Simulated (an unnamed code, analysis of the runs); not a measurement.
# Scatterers in a linear C chain, part 4 of 6

Aim: how strongly do single defects scatter electrons in this chain?

unnamed code; DFT PBE, plane waves, PAW; relaxation of a chain's period (the session's first sound run).

So far, transmission at the energy nearest the Fermi level, one spin: step 5 (transmission, 17 atoms, defect S placed at the side, top …) 0.485.

**7. Relaxing the junction, 16 atoms, defect one C replaced by Ag**

This step: DFT PBE, plane waves, PAW; relaxation of a junction in a chain, ends held (unnamed code).

System of this step: linear C chain, one C replaced by Ag. The cell holds 16 atoms: 15 C and 1 Ag. Cell: a = 7.500 Å, b = 7.500 Å, c = 21.762 Å, α = 90.0°, β = 90.0°, γ = 90.0°. Regions: held atoms, 7 atoms (7 C); free atoms, 9 atoms (8 C and 1 Ag). Vacuum lies along a and b. The structure's axis is c.

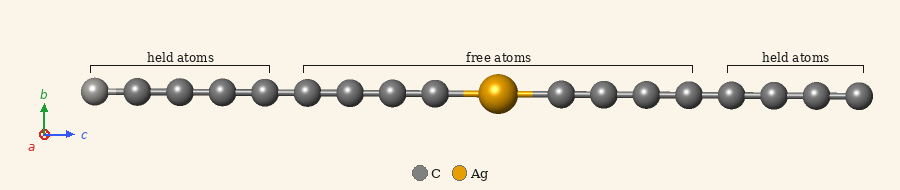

The cell of this step (carbon grey, silver orange). Some periodic images of atoms are drawn too.

9 atoms at the defect are free to relax, while 7 stay where the perfect chain has them, so that the ends still repeat as a lead.

The input, input.yaml:

```yaml
crystal:
  lattice:
    - [7.5, 0.0, 0.0]
    - [0.0, 7.5, 0.0]
    - [0.0, 0.0, 21.7622488107]
  atoms:
    - { symbol: C, position: [0.5, 0.5, 0.0] }
    - { symbol: C, position: [0.5, 0.5, 0.058933043] }
    - { symbol: C, position: [0.5, 0.5, 0.117866087] }
    - { symbol: C, position: [0.5, 0.5, 0.17679913] }
    - { symbol: C, position: [0.5, 0.5, 0.235732173] }
    - { symbol: C, position: [0.5, 0.5, 0.294665216] }
    - { symbol: C, position: [0.5, 0.5, 0.35359826] }
    - { symbol: C, position: [0.5, 0.5, 0.412531303] }
    - { symbol: Ag, position: [0.5, 0.5, 0.5] }
    - { symbol: C, position: [0.5, 0.5, 0.587468697] }
    - { symbol: C, position: [0.5, 0.5, 0.64640174] }
    - { symbol: C, position: [0.5, 0.5, 0.705334784] }
    - { symbol: C, position: [0.5, 0.5, 0.764267827] }
    - { symbol: C, position: [0.5, 0.5, 0.82320087] }
    - { symbol: C, position: [0.5, 0.5, 0.882133913] }
    - { symbol: C, position: [0.5, 0.5, 0.941066957] }
kpoints:
  mp_grid: { grid: [1, 1, 3] }
scf:
  occupations: { method: fermi_dirac, width: 0.05 }
hamiltonian:
  xc: pbe
relax:
  constraints: [{ sites: [0, 1, 2, 3, 13, 14, 15] }]
  f_tol: 0.03
  max_steps: 40
```

On the command line:

```sh
> dft run input.yaml --threads 4 --pin off --max-ram 8192MiB --backend cpu --events-out ev --progress --plain --runs-dir out
```

Numbers of over 12 decimals in the logs are rounded to 6 here.

Output:

```text
[...]
Crystal: 16 atoms, lattice volume = 1224.126 Å³
Basis set: ecut = 420 eV, 23945 PW (Γ), exchange–correlation on 108×108×300 points (8 copies of the dense FFT grid, shifted against one another)
Bands: 56, of which v1, the nominal top of the filled ones, is band 40 counted from 1 (39 counted from 0)
Symmetry: 16 space group operations
[...]
k-points: 2 of 3
[...]
SCF iter   1: F=—  HF=-11336.797516 eV  |F-HF|=—  |Δ(HF+E_count)|=         —  Δρ=4.60e-3  dr2=6.67e-1  ethr=1.77e-3  ⟨swp⟩=8.0  Hψ=550  notcnv=0  defer=7
[...]
SCF iter   8: F=-11336.725151 eV  HF=-11336.725150 eV  |F-HF|=1.53e-6  |Δ(HF+E_count)|=   1.66e-5  Δρ=2.62e-5  dr2=1.02e-5  ethr=2.85e-8  ⟨swp⟩=5.0  Hψ=363  notcnv=0
SCF 1 converged in 8 iterations: F = -11336.725151 eV  dr2 = 1.02e-5
[...]
relax step   1: F+E_penalty+E_count = -11336.72515144 eV  Δ(F+E_penalty+E_count) = +0.000e0 eV  max|allowed force component| = 2.809e0 eV/Å  Δτ_max = 0.0000 Å  (8 SCF iters, dr2 threshold 2.25e-5 eV, accepted)
[...]
SCF iter   7: F=-11336.870543 eV  HF=-11336.870552 eV  |F-HF|=9.06e-6  |Δ(HF+E_count)|=   2.34e-6  Δρ=3.50e-5  dr2=3.02e-5  ethr=1.27e-7  ⟨swp⟩=3.0  Hψ=374  notcnv=0
SCF 2 converged in 7 iterations: F = -11336.870543 eV  dr2 = 3.02e-5
relax step   2: F+E_penalty+E_count = -11336.87054278 eV  Δ(F+E_penalty+E_count) = -1.454e-1 eV  max|allowed force component| = 1.039e0 eV/Å  Δτ_max = 0.0300 Å  (7 SCF iters, dr2 threshold 1.00e-4 eV, accepted)
SCF iter   1: F=—  HF=-11336.898747 eV  |F-HF|=—  |Δ(HF+E_count)|=         —  Δρ=1.46e-3  dr2=5.33e-2  ethr=2.51e-4  ⟨swp⟩=4.5  Hψ=280  notcnv=0  defer=15
[...]
SCF iter   7: F=-11336.888954 eV  HF=-11336.888956 eV  |F-HF|=1.47e-6  |Δ(HF+E_count)|=   9.75e-7  Δρ=2.20e-5  dr2=8.71e-6  ethr=8.55e-8  ⟨swp⟩=4.0  Hψ=336  notcnv=0
SCF 3 converged in 7 iterations: F = -11336.888954 eV  dr2 = 8.71e-6
relax step   3: F+E_penalty+E_count = -11336.88895436 eV  Δ(F+E_penalty+E_count) = -1.841e-2 eV  max|allowed force component| = 7.831e-2 eV/Å  Δτ_max = 0.0118 Å  (7 SCF iters, dr2 threshold 6.75e-5 eV, accepted)
SCF iter   1: F=—  HF=-11336.889584 eV  |F-HF|=—  |Δ(HF+E_count)|=         —  Δρ=1.24e-4  dr2=4.62e-4  ethr=4.04e-6  ⟨swp⟩=3.0  Hψ=173  notcnv=0  defer=15
[...]
SCF iter   7: F=-11336.889081 eV  HF=-11336.889081 eV  |F-HF|=2.39e-8  |Δ(HF+E_count)|=   5.56e-8  Δρ=1.87e-6  dr2=9.67e-8  ethr=1.27e-10  ⟨swp⟩=3.5  Hψ=445  notcnv=0
SCF 4 converged in 7 iterations: F = -11336.889081 eV  dr2 = 9.67e-8
relax step   4: F+E_penalty+E_count = -11336.88908134 eV  Δ(F+E_penalty+E_count) = -1.270e-4 eV  max|allowed force component| = 1.086e-2 eV/Å  Δτ_max = 0.0008 Å  (7 SCF iters, accepted)
SCF converged after 7 iterations
Free energy (F): -11336.889081 eV
[...]
Internal energy: -11336.798516 eV  (E = F + TS)
E sigma→0 (E₀):  -11336.843799 eV
Entropy (-TS):   -0.090565 eV (-5.660 meV/atom)
Fermi energy:    -3.714080 eV
[...]
--- Forces (eV/Å), atoms counted from 1 ---
  atom   1  C      0.00000000     0.00000000     0.00000000
  atom   2  C      0.00000000     0.00000000    -0.40676714
  atom   3  C      0.00000000     0.00000000     0.88560216
  atom   4  C      0.00000000     0.00000000    -1.41622808
  atom   5  C     -0.00000000     0.00000000    -0.00246431
  atom   6  C      0.00000000     0.00000000     0.01086155
  atom   7  C      0.00000000     0.00000000     0.00614350
  atom   8  C      0.00000000     0.00000000    -0.00992707
  atom   9  Ag     0.00000000     0.00000000     0.00000000
  atom  10  C      0.00000000     0.00000000     0.00992707
  atom  11  C      0.00000000     0.00000000    -0.00614350
  atom  12  C      0.00000000     0.00000000    -0.01086155
  atom  13  C     -0.00000000     0.00000000     0.00246431
  atom  14  C      0.00000000     0.00000000     1.41622808
  atom  15  C      0.00000000     0.00000000    -0.88560216
  atom  16  C      0.00000000     0.00000000     0.40676714
  max |Σ_I F_I| component: 2.02e-28 eV/Å
--- Relaxed structure (4 steps of the walk, 4 accepted, 0 SCFs on fresh bases) ---
  F+E_penalty+E_count = -11336.88908134 eV   max|allowed force component| = 1.086e-2 eV/Å
  atoms:
    - { symbol: C, position: [0.5, 0.5, 0.0] }
    - { symbol: C, position: [0.5, 0.5, 0.058933] }
    - { symbol: C, position: [0.5, 0.5, 0.117866] }
    - { symbol: C, position: [0.5, 0.5, 0.17679913] }
    - { symbol: C, position: [0.5, 0.5, 0.235798] }
    - { symbol: C, position: [0.5, 0.5, 0.293428] }
    - { symbol: C, position: [0.5, 0.5, 0.353212] }
    - { symbol: C, position: [0.5, 0.5, 0.410638] }
    - { symbol: Ag, position: [0.5, 0.5, 0.500000] }
    - { symbol: C, position: [0.5, 0.5, 0.589362] }
    - { symbol: C, position: [0.5, 0.5, 0.646788] }
    - { symbol: C, position: [0.5, 0.5, 0.706572] }
    - { symbol: C, position: [0.5, 0.5, 0.764202] }
    - { symbol: C, position: [0.5, 0.5, 0.823201] }
    - { symbol: C, position: [0.5, 0.5, 0.882133913] }
    - { symbol: C, position: [0.5, 0.5, 0.941066957] }
```

Elapsed: 10 s, on 4 threads of Arm Neoverse V1, shared host; peak memory 1.2 GiB; 38 s of CPU time.

Relaxation path:

| step | energy less that of the first step (eV) | largest force component (eV/Å) |
| --- | --- | --- |
| 1 | 0.0000 | 2.8094 |
| 2 | -0.1454 | 1.0393 |
| 3 | -0.1638 | 0.0783 |
| 4 | -0.1639 | 0.0109 |

Forces are held to the 16 operations that the run works with; a distortion that breaks them can't arise in this run.

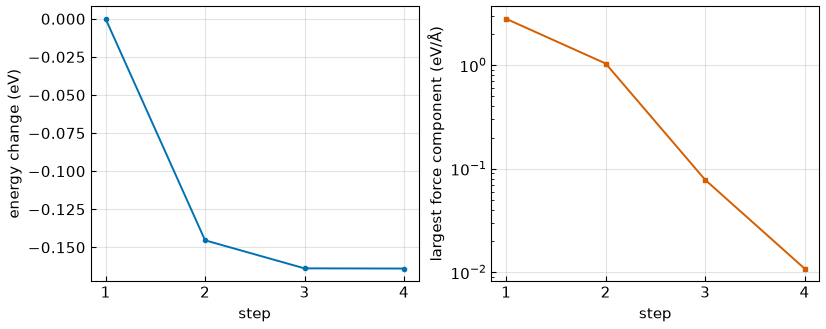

Energy and largest force along the relaxation.

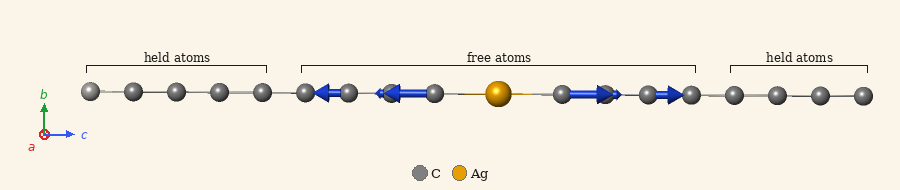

Displacements in the relaxation, exaggerated; the longest in the cell stands for 0.04 Å. Some periodic images of atoms are drawn too.

The atoms that moved most (Å):

| atom | dx | dy | dz | length |
| --- | --- | --- | --- | --- |
| C8 | 0.000 | 0.000 | -0.041 | 0.041 |
| C10 | 0.000 | 0.000 | 0.041 | 0.041 |
| C6 | 0.000 | 0.000 | -0.027 | 0.027 |
| C12 | 0.000 | 0.000 | 0.027 | 0.027 |
| C7 | 0.000 | 0.000 | -0.008 | 0.008 |
| C11 | 0.000 | 0.000 | 0.008 | 0.008 |

This step gave:

```yaml
energy_at_zero_smearing: -11336.8438 eV
```

The largest force component on a free atom ends at 0.011 eV/Å, under the limit of 0.03. Ag ends nearest to C at 1.94 Å and C at 1.94 Å.

**8. The open system, 16 atoms, defect one C replaced by Ag**

This step: DFT PBE, plane waves, PAW; transmission of a junction in a chain (unnamed code).

The transmission is computed for this geometry in the same way.

The input, input.yaml:

```yaml
crystal:
  lattice:
    - [7.5, 0.0, 0.0]
    - [0.0, 7.5, 0.0]
    - [0.0, 0.0, 21.7622488107]
  atoms:
    - { symbol: C, position: [0.5, 0.5, 0.0] }
    - { symbol: C, position: [0.5, 0.5, 0.058933043] }
    - { symbol: C, position: [0.5, 0.5, 0.117866087] }
    - { symbol: C, position: [0.5, 0.5, 0.17679913] }
    - { symbol: C, position: [0.5, 0.5, 0.2357975331] }
    - { symbol: C, position: [0.5, 0.5, 0.2934278405] }
    - { symbol: C, position: [0.5, 0.5, 0.3532116305] }
    - { symbol: C, position: [0.5, 0.5, 0.4106375439] }
    - { symbol: Ag, position: [0.5, 0.5, 0.5] }
    - { symbol: C, position: [0.5, 0.5, 0.5893624561] }
    - { symbol: C, position: [0.5, 0.5, 0.6467883695] }
    - { symbol: C, position: [0.5, 0.5, 0.7065721595] }
    - { symbol: C, position: [0.5, 0.5, 0.7642024669] }
    - { symbol: C, position: [0.5, 0.5, 0.82320087] }
    - { symbol: C, position: [0.5, 0.5, 0.882133913] }
    - { symbol: C, position: [0.5, 0.5, 0.941066957] }
kpoints:
  mp_grid: { grid: [1, 1, 6] }
scf:
  occupations: { method: fermi_dirac, width: 0.05 }
hamiltonian:
  xc: pbe
output:
  transmission:
    e_range: [-2, 2]
    de: 0.035
    kmesh: [1, 1]
    reduced_basis: true
    leads: [[15, 0]]
  dos: { projected: true, e_range: [-4, 3] }
  write_potential: true
  write_density: true
  volumetric_format: npy
```

Output:

```text
[...]
Crystal: 16 atoms, lattice volume = 1224.126 Å³
Basis set: ecut = 420 eV, 23945 PW (Γ)
Bands: 56, of which v1, the nominal top of the filled ones, is band 40 counted from 1 (39 counted from 0)
Symmetry: 16 space group operations
[...]
k-points: 4 of 6
[...]
SCF iter   1: F=—  HF=-11336.982292 eV  |F-HF|=—  |Δ(HF+E_count)|=         —  Δρ=4.74e-3  dr2=6.96e-1  ethr=1.77e-3  ⟨swp⟩=7.2  Hψ=1067  notcnv=0  defer=21
[...]
SCF iter  12: F=-11336.902816 eV  HF=-11336.902816 eV  |F-HF|=6.62e-9  |Δ(HF+E_count)|=   1.51e-7  Δρ=1.26e-6  dr2=2.76e-8  ethr=1.27e-10  ⟨swp⟩=25.8  Hψ=1564  notcnv=0
SCF 1 converged in 12 iterations: F = -11336.902816 eV  dr2 = 2.76e-8
[...]
transmission: 28 of 168 steps passed
transmission: 56 of 168 steps passed
[...]
transmission: 168 of 168 steps passed
[...]
SCF converged after 12 iterations
Free energy (F): -11336.902816 eV
[...]
Internal energy: -11336.830679 eV  (E = F + TS)
E sigma→0 (E₀):  -11336.866748 eV
Entropy (-TS):   -0.072137 eV (-4.509 meV/atom)
Fermi energy:    -3.717550 eV
[...]
--- Band table (eV) ---
  k-point 0: bands = [... 36 lower, -5.1865, -4.9457, -4.9457, -3.4621, -3.4621, -2.3103, -2.3103, -0.3920, ... 12 higher]
  k-point 1: bands = [... 36 lower, -5.1865, -4.8623, -4.8623, -3.5376, -3.5376, -2.2290, -2.2290, -0.5277, ... 12 higher]
  k-point 2: bands = [... 36 lower, -5.1865, -4.7068, -4.7068, -3.6876, -3.6876, -2.0653, -2.0653, -0.7548, ... 12 higher]
  k-point 3: bands = [... 36 lower, -5.1865, -4.6262, -4.6262, -3.7677, -3.7677, -1.9772, -1.9772, -0.8644, ... 12 higher]
--- Transmission ---
  basis      : 497 plane waves across, 28 finite elements along
  points     : 1, standing for a mesh of 1 x 1
[...]
filled         : 159.2 meV over the level at which it is neutral
    channels       : 2.000000e0 a spin
[...]
junction   : crystal 0 to crystal 0, 0.11 to 20.59 Å
    transmission   : 2.670345e-1 a spin
[...]
conductance    : 3.6711e13 S/m² at 300 K (3.6701e13 on every other energy)
[...]
resistance     : 2.3610e-2 Ω µm² beyond half of each lead's own
```

The job ended after 19 s (4 threads; peak memory 1.8 GiB; 68 s of CPU time).

This step gave:

```yaml
energy_at_zero_smearing: -11336.8667 eV
transmission_at_the_energy_nearest_the_fermi_level_one_spin: 0.2670
step_of_the_lead_s_hamiltonian: 28 meV
conductance_of_the_junction: 0.2665 G₀
```

The transmission, one spin by energy, zero at the Fermi level:

| energy (eV) | transmission, one spin |
| --- | --- |
| -2.000 | 0.469 |
| -1.790 | 0.452 |
| -1.615 | 0.440 |
| -1.405 | 0.429 |
| -1.195 | 0.415 |
| -0.985 | 0.398 |
| -0.810 | 0.379 |
| -0.600 | 0.352 |
| -0.390 | 0.321 |
| -0.215 | 0.296 |
| -0.005 | 0.267 |
| 0.205 | 0.243 |
| 0.415 | 0.224 |
| 0.590 | 0.213 |
| 0.800 | 0.204 |
| 1.010 | 0.201 |
| 1.185 | 0.203 |
| 1.395 | 0.209 |
| 1.605 | 0.222 |
| 1.815 | 0.239 |

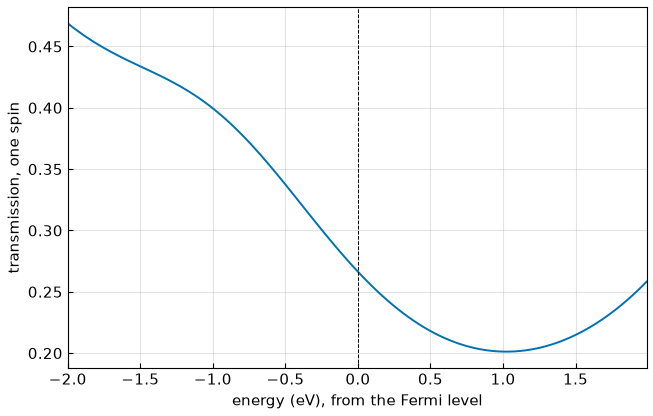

Transmission, one spin, plotted against energy.

The open channels of the lead, one spin stays at 2 for energy from -2 to 1.99 eV.

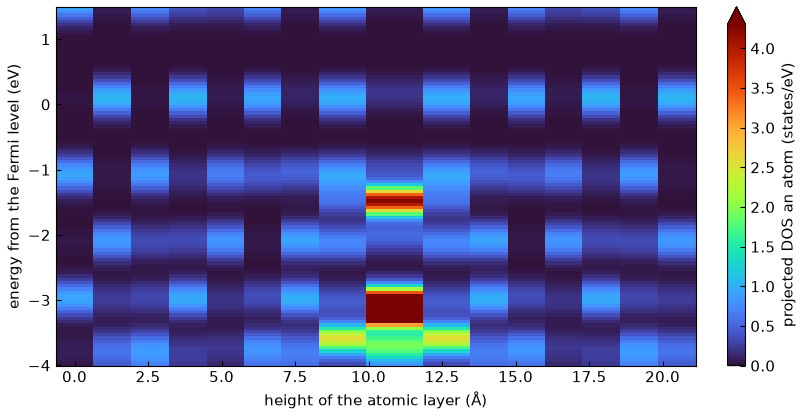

Projected DOS an atom over height of the atomic layer and energy from the Fermi level. Layers: C C C C C C C C Ag C C C C C C C (hydrogen named only where alone); broadened by a Gaussian of 0.15 eV, since few k-points sample the long cell.

The conductance is 0.267 G₀, with 2 channels a spin open in the lead. The lead's Hamiltonian steps by 28.0 meV, which the program calls too much for a lead. The largest term of the program's error estimate is 8 %.

**9. Landauer integrals, 16 atoms**

This step: Landauer integrals over the computed T(E), interpolated linearly between its energies (analysis of the runs above).

This step gave:

- conductance at 300 K, interpolated from T(E): 0.2665 G₀
- thermopower at 300 K: 3.464 μV/K
- Lorenz number over L0: 1.000

T(E) held rigid; rough near sharp steps of T(E). The conductance at 300 K by shift of the leads' level:

| shift of the leads' level (eV) | conductance at 300 K (G₀) |
| --- | --- |
| -1.50 | 0.434 |
| -1.25 | 0.419 |
| -1.00 | 0.399 |
| -0.75 | 0.372 |
| -0.50 | 0.337 |
| -0.25 | 0.301 |
| 0.00 | 0.267 |
| 0.25 | 0.238 |
| 0.50 | 0.218 |
| 0.75 | 0.206 |
| 1.00 | 0.201 |
| 1.25 | 0.204 |
| 1.50 | 0.215 |

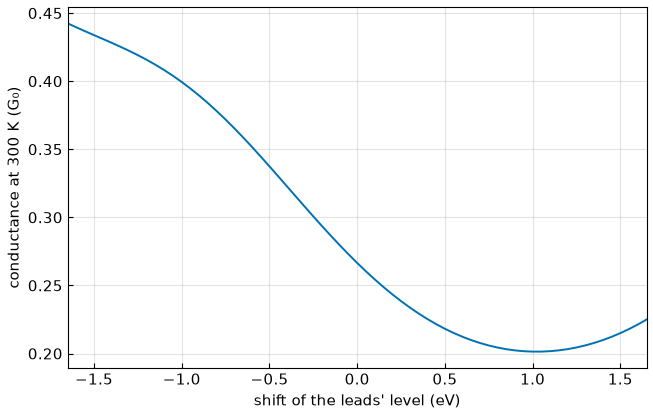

Conductance at 300 K, plotted against shift of the leads' level.

T(E) held rigid; rough near sharp steps of T(E). The thermopower at 300 K by shift of the leads' level:

| shift of the leads' level (eV) | thermopower at 300 K (μV/K) |
| --- | --- |
| -1.50 | 0.945 |
| -1.25 | 1.15 |
| -1.00 | 1.72 |
| -0.75 | 2.48 |
| -0.50 | 3.16 |
| -0.25 | 3.53 |
| 0.00 | 3.46 |
| 0.25 | 2.99 |
| 0.50 | 2.19 |
| 0.75 | 1.19 |
| 1.00 | 0.102 |
| 1.25 | -0.971 |
| 1.50 | -1.96 |

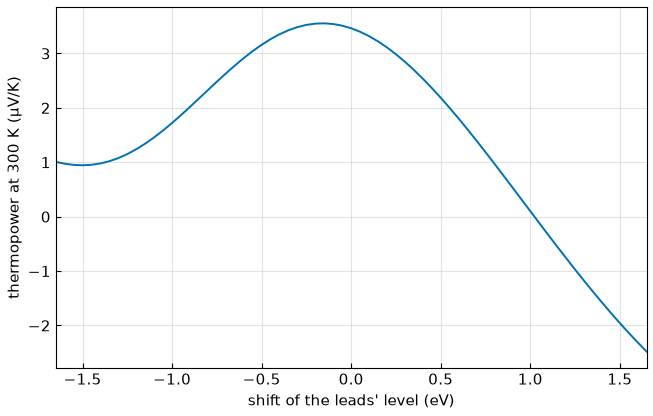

Thermopower at 300 K, plotted against shift of the leads' level.

The two levels move by half the bias each and T(E) is held rigid. Current from the zero-bias T(E) against bias:

| bias (V) | current from the zero-bias T(E) (μA) |
| --- | --- |
| 0.000 | 0 |
| 0.100 | 2.07 |
| 0.200 | 4.13 |
| 0.300 | 6.20 |
| 0.400 | 8.28 |
| 0.500 | 10.4 |
| 0.600 | 12.5 |
| 0.700 | 14.6 |
| 0.800 | 16.7 |
| 0.900 | 18.8 |
| 1.000 | 21.0 |
| 1.100 | 23.1 |
| 1.200 | 25.3 |
| 1.300 | 27.5 |
| 1.400 | 29.7 |
| 1.500 | 31.9 |
| 1.600 | 34.2 |
| 1.700 | 36.4 |
| 1.800 | 38.7 |
| 1.900 | 41.0 |
| 2.000 | 43.3 |

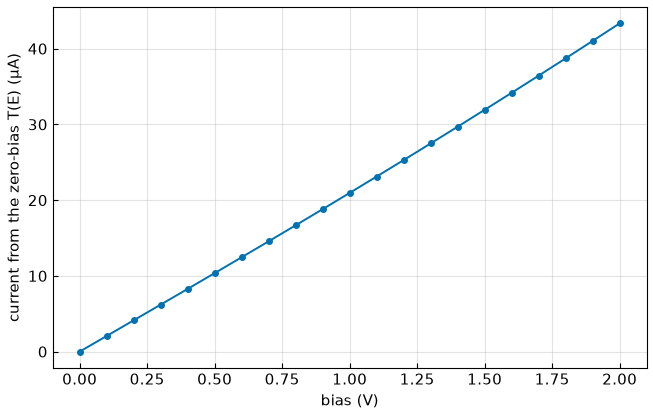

Current from the zero-bias T(E) against bias.

The thermopower is 3.46 μV/K. The Lorenz ratio is 1.00, where the Wiedemann-Franz law gives 1. Moving the level by up to 0.1 eV either way gives 3.3 to 3.5 μV/K.

[end of part 4 of 6]

[Logs are printed without paths, hosts, clocks, repeated set-up lines and the standing remarks that a program may print on its own settings, such as how far it seeks lower states.]

[Hosts, paths, dates, database ids (printed as entryN), source tags and the programs' standing remarks are cut or masked in the printed files.]
